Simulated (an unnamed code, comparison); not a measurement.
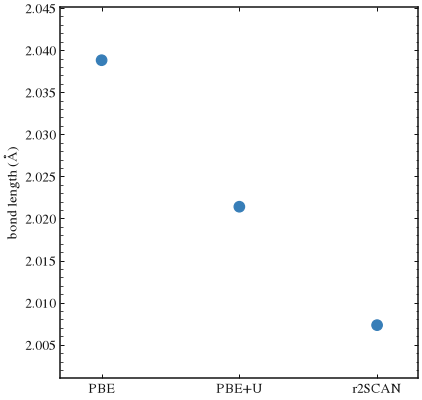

The plot gives the distance W–O1(b) of Mn₃WO₆ (Ni3TeO6-type), space group R3 (No. 146) by several levels of theory; the measured value is left out.

How it was computed, with the unnamed code: density functional and related methods for the ideal system with static nuclei, beside a published experiment.

- measurement temperature: 290 K

The measurement: combined synchrotron X-ray and neutron powder Rietveld refinement; polycrystalline, high-pressure synthesised.

Settings: PBE: 420 eV, k mesh 4×4×4, own relaxed cell; PBE+U: 420 eV, k mesh 4×4×4, own relaxed cell; r2SCAN: 500 eV, k mesh 4×4×4, own relaxed cell.

Levels marked +U use U_eff: Mn 3.9 eV.

What does the experiment give, and which level comes nearest?

Answer. The measured value is 1.999 ± 0.001 Å. Nearest: r2SCAN. From nearest to farthest: r2SCAN 2.007 (+0.4 %); PBE+U 2.021 (+1.1 %); PBE 2.039 (+2.0 %) (values in Å). All levels lie above the measurement.

Note: about the measurement and the calculation: same quantity: the longer of the two sets of three W–O bonds, after relaxation.

Notes kept with the whole set of runs made for this paper; some concern runs or levels that aren't shown here:
- the PBE+U run may lie on a higher electronic state than the lowest, so its differences and fits are less sure
- the PBE run may lie on a higher electronic state than the lowest, so its differences and fits are less sure
- the r2SCAN run may lie on a higher electronic state than the lowest, so its differences and fits are less sure
- Runs in an order other than the parallel one start from the cell relaxed with parallel moments.
- Several PBE runs start on purpose from the saved state of the run before and warn of a different spin seed; their moments stay within 0.005 μB of the ground state's.
- Several PBE+U runs start on purpose from the saved state of the run before and warn of a different spin seed; their moments stay within 0.005 μB of the ground state's.
- Several r2SCAN runs start on purpose from the saved state of the run before and warn of a different spin seed; their moments stay within 0.005 μB of the ground state's.
- Under +U the open shells can settle in a state that is not the lowest; the run searched for lower states on a coarse mesh only.
- the start cell is a prototype of the structure type filled with these elements, not a measured one.

Wall-clock times with 20 atoms in the input, where recorded: PBE cell relaxation, 98 s on 8 threads of Intel Xeon Platinum 8488C (Sapphire Rapids); PBE+U cell relaxation, 1.8 min on 8 threads of Intel Xeon Platinum 8259CL (Skylake/Cascade Lake); r2SCAN cell relaxation, 3.1 min on 8 threads of Arm Neoverse V1. Launch command: `dft run input.yaml --threads 8 --pin off --max-ram 22528MiB --backend cpu --events-out ev --progress --plain --runs-dir out`. Each time covers all that its run computed. The hosts were shared with other jobs. The unnamed code was a development build.
